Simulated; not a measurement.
# Electroresistance of Ru/BeO/Pt

Wanted: the change of resistance of Ru/BeO/Pt with the barrier's polarity. The lower electrode is Ru hcp(0001), the upper one Pt fcc(111); the barrier is BeO wurtzite(0001) (whole bilayers). In the first transport cell, after relaxation, the nearest pair of electrode and barrier is Ru–O at 2.14 Å, along the normal, at the lower face and Pt–Be at 2.40 Å, along the normal, at the upper one. All share a net of side 2.71 Å, which strains the lower electrode by -0.4 %, the upper one by -3.5 % and the barrier by +0.0 %, against typed lattice constants near PBE's. The first steps treat the bulk electrodes alone.

Method: PBE DFT, plane waves, PAW files, in the first sound run; inputs show where later runs differ.

## (1) Set-up

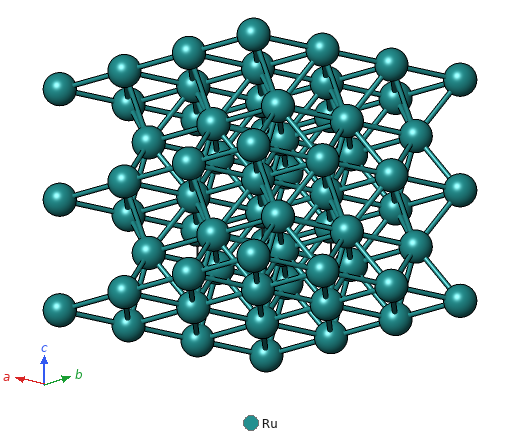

The starting structure, seen from a free direction (ruthenium teal). 3×3×2 cells are drawn. Some periodic images of atoms are drawn too.

Coordinates:

```cif
data_structure
_symmetry_space_group_name_H-M 'P 1'
_symmetry_Int_Tables_number 1
_cell_length_a 2.7100
_cell_length_b 2.7100
_cell_length_c 4.3010
_cell_angle_alpha 90.000
_cell_angle_beta 90.000
_cell_angle_gamma 120.000
_cell_volume 27.36
loop_
_atom_site_label
_atom_site_type_symbol
_atom_site_fract_x
_atom_site_fract_y
_atom_site_fract_z
_atom_site_occupancy
Ru1 Ru 0.00000 0.00000 0.00000 1
Ru2 Ru 0.33333 0.66667 0.50000 1
```

## (2) Layer spacing of the electrode, 2 atoms, electrode Ru hcp(0001)

The electrode is held to the junction's net and relaxed along the normal; its spacing is used for the ideal lead layers.

input.yaml

```yaml
crystal:
  lattice:
    - [2.71, 0.0, 0.0]
    - [-1.355, 2.3469288443, 0.0]
    - [0.0, 0.0, 4.3010404412]
  atoms:
    - { symbol: Ru, position: [0.0, 0.0, 0.0] }
    - { symbol: Ru, position: [0.3333333333, 0.6666666667, 0.5] }
kpoints:
  mp_grid: { grid: [18, 18, 7] }
scf:
  occupations: { method: fermi_dirac, width: 0.1 }
  max_iter: 150
hamiltonian:
  xc: pbe
relax:
  f_tol: 0.01
  max_steps: 40
  cell: { fix: [a, b, angles] }
```

On the command line:

```console
> dft run input.yaml --threads 4 --pin off --max-ram 12288MiB --backend cpu --events-out ev --progress --plain --runs-dir out
```

Numbers of over 12 decimals in the logs are rounded to 6 here.

The program printed:

```text
Engine: dft, aarch64-unknown-linux-gnu
Pseudopotentials: kind: paw
Pseudopotential: Ru, paw, valence charge 16, recommended cutoff 420 eV (normal), Ru.paw
Functional definition: PBE
  parameter kappa = 0.804
  parameter beta = 0.066725
  exchange = pbe_x(kappa = kappa, mu = beta*pi^2/3)
  correlation = pbe_c(beta = beta)
Crystal: 2 atoms, lattice volume = 27.355 Å³
Basis set: ecut = 420 eV, 537 PW (Γ), exchange–correlation on 40×40×60 points (8 copies of the dense FFT grid, shifted against one another)
Bands: 20, of which v1, the nominal top of the filled ones, is band 16 counted from 1 (15 counted from 0)
Symmetry: 24 space group operations
Space group: P63/mmc (ITA 194), of the structure as read, at distance tolerance 3.0e-5 Å
k-points: 148 of 2268
Non-local potential: Ru, projectors of the file, l = 0: 3, l = 1: 2, l = 2: 2, l = 3: 1
PAW form: soft (Blöchl's): semilocal exchange-correlation on the pseudo side does not see the compensation charge
PAW one-centre angular grid: Ru, 590 points (default); XC on 64 Gauss nodes
Initial density: superposition of atomic densities (neutral atoms: chi_scale 0, normalization atom), corrected by the library's trained network
Initial wavefunctions: pseudopotential atomic-orbital guess
Functional: x = pbe(κ = 0.804, μ = 0.219515), c = pbe(β = 0.066725)
SCF iter   1: F=—  HF=-11757.397726 eV  |F-HF|=—  |Δ(HF+E_count)|=         —  Δρ=6.44e-3  dr2=2.21e-3  ethr=1.77e-3  ⟨swp⟩=5.0  Hψ=11429  notcnv=0
preconditioner: auto → none  [metal: Δε(μ)=0.046 eV  Ē_g=5.777 eV  σ=0.100 eV  W_gap=0.11  n_scr=8 (ndim 8)  ℏωp=28.4 eV  f_vac=0.000  D(μ)=1.73/eV (n_scr^D=22)  sad-step TF]
SCF iter   2: F=—  HF=-11757.400317 eV  |F-HF|=—  |Δ(HF+E_count)|=   2.59e-3  Δρ=3.80e-3  dr2=8.04e-4  ethr=6.91e-6  ⟨swp⟩=2.0  Hψ=6467  notcnv=0
SCF iter   3: F=—  HF=-11757.401412 eV  |F-HF|=—  |Δ(HF+E_count)|=   1.09e-3  Δρ=2.53e-4  dr2=2.86e-6  ethr=2.51e-6  ⟨swp⟩=2.0  Hψ=4073  notcnv=0
SCF iter   4: F=—  HF=-11757.401450 eV  |F-HF|=—  |Δ(HF+E_count)|=   3.81e-5  Δρ=1.00e-4  dr2=4.91e-7  ethr=8.93e-9  ⟨swp⟩=2.0  Hψ=5355  notcnv=0
SCF iter   5: F=—  HF=-11757.401451 eV  |F-HF|=—  |Δ(HF+E_count)|=   8.10e-7  Δρ=2.55e-5  dr2=1.29e-7  ethr=1.54e-9  ⟨swp⟩=2.0  Hψ=5343  notcnv=0
SCF iter   6: F=-11757.401451 eV  HF=-11757.401451 eV  |F-HF|=8.51e-10  |Δ(HF+E_count)|=   4.37e-8  Δρ=3.39e-6  dr2=2.13e-9  ethr=3.13e-10  ⟨swp⟩=4.0  Hψ=9577  notcnv=0
SCF 1 converged in 6 iterations: F = -11757.401451 eV  dr2 = 2.13e-9
  greatest PAW one-centre occupation: 0.998 electrons in one spin orbital (limit 2), on the Ru atom at site 1 (counted from 0), in its partial waves of l = 0
relax step   1: F+E_penalty+E_count = -11757.40145110 eV  Δ(F+E_penalty+E_count) = +0.000e0 eV  max|allowed force component| = 9.252e-18 eV/Å  Δτ_max = 0.0000 Å  P = +2.198 GPa  Ω = 27.355 Å³  fix = [a, b, alpha, beta, gamma]  reactions: a +2.896, b +2.896 GPa  (6 SCF iters, dr2 threshold 1.00e-7 eV, accepted)
Crystal: 2 atoms, lattice volume = 27.417 Å³
Initial density: handed on by an earlier stage of this run
Initial wavefunctions: those handed on with the density
iter 1 solved again at ethr=4.80e-8 eV; its pass at ethr=3.10e-3 eV (dr2=1.54e-5 eV) is discarded
SCF iter   1: F=—  HF=-11757.401420 eV  |F-HF|=—  |Δ(HF+E_count)|=         —  Δρ=2.23e-4  dr2=8.18e-6  ethr=4.80e-8  ⟨swp⟩=3.2  Hψ=15939  notcnv=0
preconditioner: auto → none  [metal: Δε(μ)=0.033 eV  Ē_g=5.759 eV  σ=0.100 eV  W_gap=0.08  n_scr=8 (ndim 8)  ℏωp=28.4 eV  f_vac=0.000  D(μ)=1.73/eV (n_scr^D=22)]
SCF iter   2: F=—  HF=-11757.401455 eV  |F-HF|=—  |Δ(HF+E_count)|=   3.47e-5  Δρ=1.01e-4  dr2=1.02e-6  ethr=2.56e-8  ⟨swp⟩=2.1  Hψ=4074  notcnv=0
iter 3 did not close the SCF: its close was put off for the readings that it lacked (scf_convergence_deferred on its scf_iter line)
SCF iter   3: F=-11757.401455 eV  HF=-11757.401455 eV  |F-HF|=8.17e-9  |Δ(HF+E_count)|=   1.59e-7  Δρ=2.34e-5  dr2=7.67e-8  ethr=3.19e-9  ⟨swp⟩=1.4  Hψ=3674  notcnv=0
iter 4 did not close the SCF: its close was put off for the readings that it lacked (scf_convergence_deferred on its scf_iter line)
SCF iter   4: F=-11757.401455 eV  HF=-11757.401455 eV  |F-HF|=2.78e-10  |Δ(HF+E_count)|=   1.01e-8  Δρ=3.12e-6  dr2=5.57e-10  ethr=2.40e-10  ⟨swp⟩=2.0  Hψ=4221  notcnv=0
iter 5 did not close the SCF: its close was put off for the readings that it lacked (scf_convergence_deferred on its scf_iter line)
SCF iter   5: F=-11757.401455 eV  HF=-11757.401455 eV  |F-HF|=3.64e-12  |Δ(HF+E_count)|=  2.66e-10  Δρ=2.50e-7  dr2=6.90e-12  ethr=1.74e-12  ⟨swp⟩=2.1  Hψ=5032  notcnv=0
SCF iter   6: F=-11757.401455 eV  HF=-11757.401455 eV  |F-HF|=0.00e0  |Δ(HF+E_count)|=    0.00e0  Δρ=4.28e-8  dr2=2.45e-13  ethr=1.00e-12  ⟨swp⟩=1.1  Hψ=6530  notcnv=0
SCF 2 converged in 6 iterations: F = -11757.401455 eV  dr2 = 2.45e-13
relax step   2: F+E_penalty+E_count = -11757.40145506 eV  Δ(F+E_penalty+E_count) = -3.952e-6 eV  max|allowed force component| = 6.708e-17 eV/Å  Δτ_max = 0.0000 Å  P = +1.457 GPa  Ω = 27.417 Å³  energy of the carried Pulay correction = -2.877e-5 eV  fix = [a, b, alpha, beta, gamma]  reactions: a +2.500, b +2.500 GPa  (6 SCF iters, dr2 threshold 2.00e-7 eV, accepted)
Crystal: 2 atoms, lattice volume = 27.390 Å³
iter 1 solved again at ethr=9.80e-9 eV; its pass at ethr=3.10e-3 eV (dr2=3.13e-6 eV) is discarded
SCF iter   1: F=—  HF=-11757.401485 eV  |F-HF|=—  |Δ(HF+E_count)|=         —  Δρ=9.77e-5  dr2=1.56e-6  ethr=9.80e-9  ⟨swp⟩=3.2  Hψ=16048  notcnv=0
preconditioner: auto → none  [metal: Δε(μ)=0.039 eV  Ē_g=5.767 eV  σ=0.100 eV  W_gap=0.10  n_scr=8 (ndim 8)  ℏωp=28.4 eV  f_vac=0.000  D(μ)=1.73/eV (n_scr^D=22)]
iter 2 did not close the SCF: its close was put off for the readings that it lacked (scf_convergence_deferred on its scf_iter line)
SCF iter   2: F=-11757.401521 eV  HF=-11757.401521 eV  |F-HF|=2.85e-8  |Δ(HF+E_count)|=   3.57e-5  Δρ=4.42e-5  dr2=1.94e-7  ethr=4.88e-9  ⟨swp⟩=2.1  Hψ=4098  notcnv=0
iter 3 did not close the SCF: its close was put off for the readings that it lacked (scf_convergence_deferred on its scf_iter line)
SCF iter   3: F=-11757.401521 eV  HF=-11757.401521 eV  |F-HF|=1.45e-9  |Δ(HF+E_count)|=   3.31e-8  Δρ=1.04e-5  dr2=1.49e-8  ethr=6.07e-10  ⟨swp⟩=1.3  Hψ=3514  notcnv=0
iter 4 did not close the SCF: its close was put off for the readings that it lacked (scf_convergence_deferred on its scf_iter line)
SCF iter   4: F=-11757.401521 eV  HF=-11757.401521 eV  |F-HF|=4.91e-11  |Δ(HF+E_count)|=   2.03e-9  Δρ=1.33e-6  dr2=1.02e-10  ethr=4.65e-11  ⟨swp⟩=2.1  Hψ=4249  notcnv=0
iter 5 did not close the SCF: its close was put off for the readings that it lacked (scf_convergence_deferred on its scf_iter line)
SCF iter   5: F=-11757.401521 eV  HF=-11757.401521 eV  |F-HF|=0.00e0  |Δ(HF+E_count)|=  4.73e-11  Δρ=1.16e-7  dr2=1.12e-12  ethr=1.00e-12  ⟨swp⟩=2.1  Hψ=3613  notcnv=0
SCF iter   6: F=-11757.401521 eV  HF=-11757.401521 eV  |F-HF|=3.64e-12  |Δ(HF+E_count)|=    0.00e0  Δρ=2.22e-8  dr2=6.09e-14  ethr=1.00e-12  ⟨swp⟩=1.0  Hψ=6512  notcnv=0
SCF 3 converged in 6 iterations: F = -11757.401521 eV  dr2 = 6.09e-14
relax step   3: F+E_penalty+E_count = -11757.40152099 eV  Δ(F+E_penalty+E_count) = -6.593e-5 eV  max|allowed force component| = 4.626e-17 eV/Å  Δτ_max = 0.0000 Å  P = +1.781 GPa  Ω = 27.390 Å³  energy of the carried Pulay correction = -1.614e-5 eV  fix = [a, b, alpha, beta, gamma]  reactions: a +2.673, b +2.673 GPa  (6 SCF iters, dr2 threshold 2.00e-7 eV, accepted)
Initial wavefunctions: pseudopotential atomic-orbital guess (no wavefunctions were taken with the density)
iter 1 solved again at ethr=1.36e-8 eV; its pass at ethr=3.10e-3 eV (dr2=4.36e-6 eV) is discarded
SCF iter   1: F=—  HF=-11757.401500 eV  |F-HF|=—  |Δ(HF+E_count)|=         —  Δρ=4.25e-6  dr2=9.34e-10  ethr=1.36e-8  ⟨swp⟩=3.0  Hψ=20813  notcnv=0
SCF iter   2: F=—  HF=-11757.401537 eV  |F-HF|=—  |Δ(HF+E_count)|=   3.65e-5  Δρ=2.55e-6  dr2=3.07e-10  ethr=2.92e-12  ⟨swp⟩=3.0  Hψ=7340  notcnv=0
SCF iter   3: F=—  HF=-11757.401537 eV  |F-HF|=—  |Δ(HF+E_count)|=  6.18e-11  Δρ=8.78e-7  dr2=3.02e-11  ethr=1.00e-12  ⟨swp⟩=2.4  Hψ=3898  notcnv=0
iter 4 did not close the SCF: its close was put off for the readings that it lacked (scf_convergence_deferred on its scf_iter line)
SCF iter   4: F=-11757.401537 eV  HF=-11757.401537 eV  |F-HF|=1.82e-12  |Δ(HF+E_count)|=  2.36e-11  Δρ=7.26e-8  dr2=7.61e-13  ethr=1.00e-12  ⟨swp⟩=1.0  Hψ=2960  notcnv=0
iter 5 did not close the SCF: its close was put off for the readings that it lacked (scf_convergence_deferred on its scf_iter line)
SCF iter   5: F=-11757.401537 eV  HF=-11757.401537 eV  |F-HF|=1.82e-12  |Δ(HF+E_count)|=    0.00e0  Δρ=2.89e-8  dr2=1.13e-13  ethr=1.00e-12  ⟨swp⟩=1.0  Hψ=2960  notcnv=0
iter 6 did not close the SCF: its close was put off for the readings that it lacked (scf_convergence_deferred on its scf_iter line)
SCF iter   6: F=-11757.401537 eV  HF=-11757.401537 eV  |F-HF|=1.82e-12  |Δ(HF+E_count)|=  1.82e-12  Δρ=5.36e-9  dr2=2.91e-15  ethr=1.00e-12  ⟨swp⟩=1.0  Hψ=2960  notcnv=0
iter 7 did not close the SCF: its close was put off for the readings that it lacked (scf_convergence_deferred on its scf_iter line)
SCF iter   7: F=-11757.401537 eV  HF=-11757.401537 eV  |F-HF|=0.00e0  |Δ(HF+E_count)|=  3.64e-12  Δρ=9.86e-10  dr2=1.01e-16  ethr=1.00e-12  ⟨swp⟩=1.0  Hψ=2960  notcnv=0
SCF iter   8: F=-11757.401537 eV  HF=-11757.401537 eV  |F-HF|=1.82e-12  |Δ(HF+E_count)|=    0.00e0  Δρ=1.70e-10  dr2=1.87e-18  ethr=1.00e-12  ⟨swp⟩=2.0  Hψ=8310  notcnv=0
SCF 4 converged in 8 iterations: F = -11757.401537 eV  dr2 = 1.87e-18
relax step   4: F+E_penalty+E_count = -11757.40153685 eV  Δ(F+E_penalty+E_count) = -1.586e-5 eV  max|allowed force component| = 5.551e-17 eV/Å  Δτ_max = 0.0000 Å  P = +1.780 GPa  Ω = 27.390 Å³  fix = [a, b, alpha, beta, gamma]  reactions: a +2.672, b +2.672 GPa  stress off target by 4.46e-3 GPa on what of the cell is left free  SCF on the basis re-selected at this cell (its energy is not comparable with the rows above)  (8 SCF iters)
basis re-selected at this cell: Δ(F+E_penalty+E_count) = -1.586e-5 eV, ΔP = -0.001 GPa vs the last step (what re-selecting the basis moved, of the pressure what is left beyond the Pulay correction that the steps carried, after the strain that the cell walked since its last selection, with what the two solves' SCF thresholds leave and, on support functions, any second-order correction that the steps lacked; it is no m [...]
SCF converged after 8 iterations
Free energy (F): -11757.401537 eV
Harris-Foulkes:  -11757.401537 eV  (|F-HF|=1.82e-12)
Internal energy: -11757.344706 eV  (E = F + TS)
E sigma→0 (E₀):  -11757.373122 eV
Entropy (-TS):   -0.056831 eV (-28.415 meV/atom)
Fermi energy:    23.287237 eV
--- Per-component energies (eV) ---
  E_band       = -113.147444
  E_kinetic    = 1028.130110
  E_local      = -2533.222420  (includes V_loc(G=0)·N_el)
  E_nonlocal   = 685.872066
  E_hartree    = 813.874049
  E_xc         = -381.164941
  E_vxc        = -478.551838  (∫ρ·V_xc dr)
  E_paw        = -6921.332383  (= ΣΔE_a)
  E_vpaw       = -443.123075  (= ΣTr[D̂ρ^β])
  E_aug_tail   = -0.000384  (compensation charges beyond the density's cutoff)
  E_ewald      = -4449.500803
  E_smearing   = -0.056831  (= −TS)
  E_closure    = -0.000000  (closes the sum)
  Σ components = -11757.401537   (vs F -11757.401537, Δ=0.00e0)
--- Forces (eV/Å), atoms counted from 1 ---
  atom   1  Ru     0.00000000     0.00000000    -0.00000000
  atom   2  Ru    -0.00000000    -0.00000000     0.00000000
  max |Σ_I F_I| component: 1.85e-17 eV/Å
--- Stress (GPa, compression-positive) ---
        2.671904       0.000000       0.000000
        0.000000       2.671904      -0.000000
        0.000000      -0.000000      -0.004455
  P = ⅓ Tr σ = 1.7798 GPa (17.798 kbar)
--- Band table (eV; the first three rows and the last of 148) ---
  k-point 0: bands = [... 12 lower, 20.8464, 21.3780, 21.3780, 21.9343, 21.9343, 24.4453, 24.4453, 24.5078]
  k-point 1: bands = [... 12 lower, 20.7390, 21.2522, 21.2522, 22.2225, 22.2225, 23.7866, 24.4502, 24.4502]
  k-point 2: bands = [... 12 lower, 20.4960, 20.9635, 20.9635, 22.2974, 22.8381, 22.8381, 24.3683, 24.3683]
  k-point 147: bands = [... 12 lower, 20.5794, 20.5794, 21.9904, 22.3352, 24.4893, 24.4893, 31.5636, 31.5636]
--- Relaxed structure (3 steps of the walk, 3 accepted, 1 SCFs on fresh bases) ---
  F+E_penalty+E_count = -11757.40153685 eV   max|allowed force component| = 5.551e-17 eV/Å   (the final SCF, on the basis selected at the relaxed cell)
  cell:  # Å, volume = 27.3899 Å³
    - [2.710000, 0, 0]
    - [-1.355000, 2.346929, 0]
    - [0, 0, 4.306475]
  atoms:
    - { symbol: Ru, position: [9.251858539620026e-18, -5.0885221963063406e-17, 0] }
    - { symbol: Ru, position: [0.333333, 0.666667, 0.5] }
```

It took 4.1 s on 4 threads of Arm Neoverse V2, shared host; peak memory 0.36 GiB.

Relaxation path:

```csv
step,energy less that of the first step (eV),largest force component (eV/Å),pressure (GPa),volume (Å³)
1,0.0000,0.0000,2.20,27.36
2,0.0000,0.0000,1.46,27.42
3,-0.0001,0.0000,1.78,27.39
4*,-0.0001,0.0000,1.78,27.39
```

Relaxation steps marked * repeat the geometry before them on a plane-wave basis chosen anew for their cell, so energy and pressure can jump there.

Forces are held to the 24 operations that the run works with; a distortion that breaks them can't arise in this run.

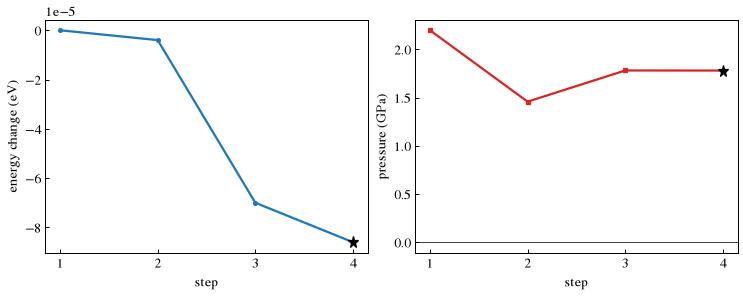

Energy and pressure along the relaxation. Stars mark steps on a basis chosen anew.

```csv
"conventional cell, symmetrised",before,after,change
a (Å),2.710,2.710,+0.0 %
b (Å),2.710,2.710,+0.0 %
c (Å),4.301,4.306,+0.1 %
volume (Å³/atom),13.68,13.69,+0.1 %
```

Final coordinates:

```xyz
2
Lattice="2.7100 0.0000 0.0000 -1.3550 2.3469 0.0000 0.0000 0.0000 4.3065" Properties=species:S:1:pos:R:3 pbc="T T T"
Ru    0.0000    0.0000    0.0000
Ru    0.0000    1.5646    2.1532
```

Numbers from this step:

```yaml
free_energy: -11757.4015 eV
fermi_energy: 23.29 eV
pressure: 1.780 GPa
```

(Continued in part 2 of 6.)

[Logs are printed without paths, hosts, clocks, repeated set-up lines and the standing remarks that a program may print on its own settings, such as how far it seeks lower states.]

[Hosts, paths, dates, database ids (printed as entryN), source tags and the programs' standing remarks are cut or masked in the printed files.]
